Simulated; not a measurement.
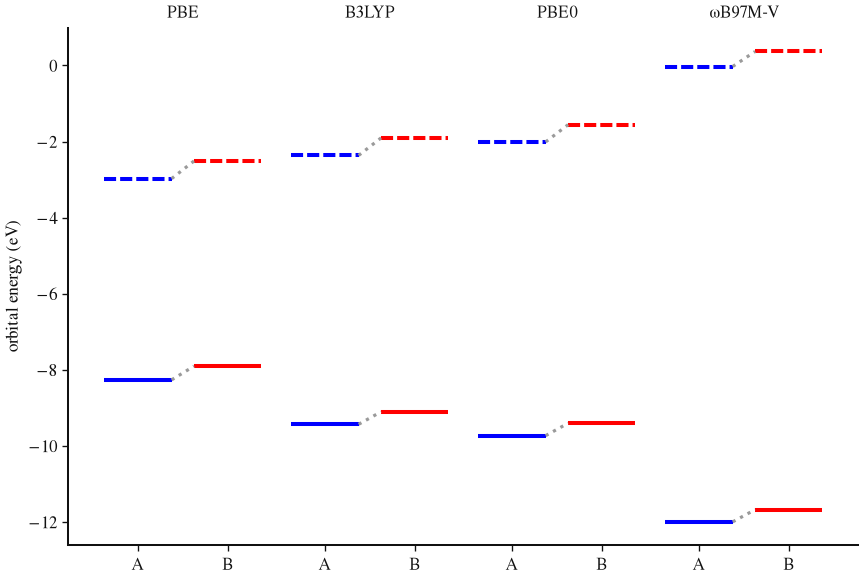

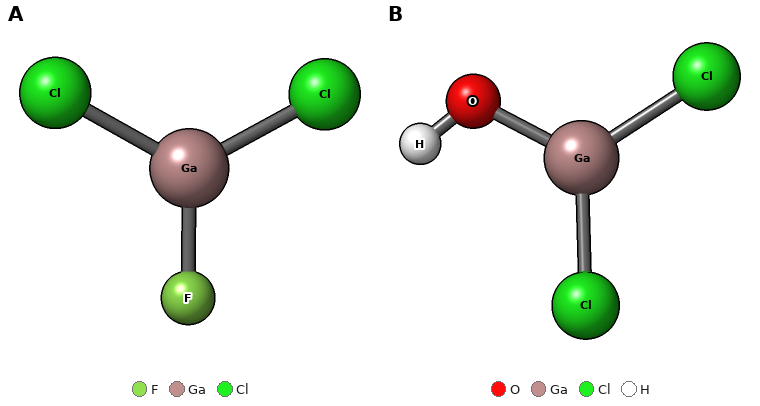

One change: A, GaCl₂F (SMILES [F][Ga]([Cl])[Cl]), becomes B, GaHOCl₂ (SMILES [OH][Ga]([Cl])[Cl]). F on Ga is replaced by OH. HOMO (solid) and LUMO (dashed) computed in def2-TZVPP at PBE0-D4/def2-TZVP geometries, both minima by their frequencies, gas phase. Empty levels above zero depend strongly on the basis.

What does the change do to HOMO and LUMO?

PBE: the HOMO rises by 0.36 eV, the LUMO rises by 0.47 eV, and the separation goes from 5.29 to 5.39 eV. B3LYP: the HOMO rises by 0.33 eV, the LUMO rises by 0.46 eV, and the separation goes from 7.07 to 7.20 eV. PBE0: the HOMO rises by 0.33 eV, the LUMO rises by 0.45 eV, and the separation goes from 7.72 to 7.85 eV. ωB97M-V: the HOMO rises by 0.32 eV, the LUMO rises by 0.40 eV, and the separation goes from 11.97 to 12.04 eV.

Do the functionals agree on the effect?

They agree on the direction for both levels; the HOMO shift lies between 0.32 and 0.36 eV and the LUMO shift between 0.40 and 0.47 eV, while the separations themselves differ by up to 6.7 eV between functionals.
